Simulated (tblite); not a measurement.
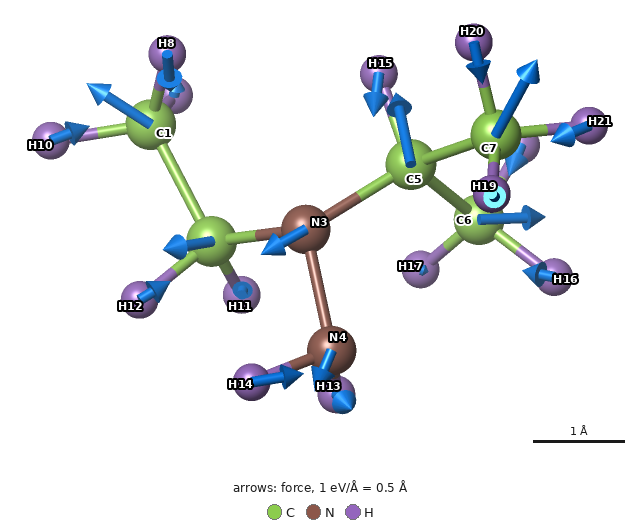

Starting geometry of C₅H₁₄N₂ with the computed forces as blue arrows. The picture is a ball-and-stick view, seen at a tilt.

Level of theory: GFN2-xTB geometry optimisation, gas phase (tblite 0.8.0). 

Question: What follows when this structure is relaxed?

Answer: It isn't relaxed: the largest force vector, on a C atom, is 2.22 eV/Å. The final displacements have little in common with the starting forces (cosine between the two patterns 0.26). Over 85 geometry steps the energy falls by 0.871 eV. An H atom moves most after the best rigid fit: 0.66 Å. By element the largest moves are H 0.66 Å, N 0.19 Å, C 0.17 Å. Some distances before and after: C–H 1.138 → 1.093 Å, C–N 1.427 → 1.460 Å, C–H 1.117 → 1.087 Å, C–C 1.499 → 1.527 Å. Among the angles between lasting bonds that change: C–N–N 103.0° → 112.9°, N–N–H 103.7° → 111.9°, N–C–C 114.8° → 107.9°. Among other motions, groups turn about C–C by about 35°, C–C by about 30°, C–C by about 25°.
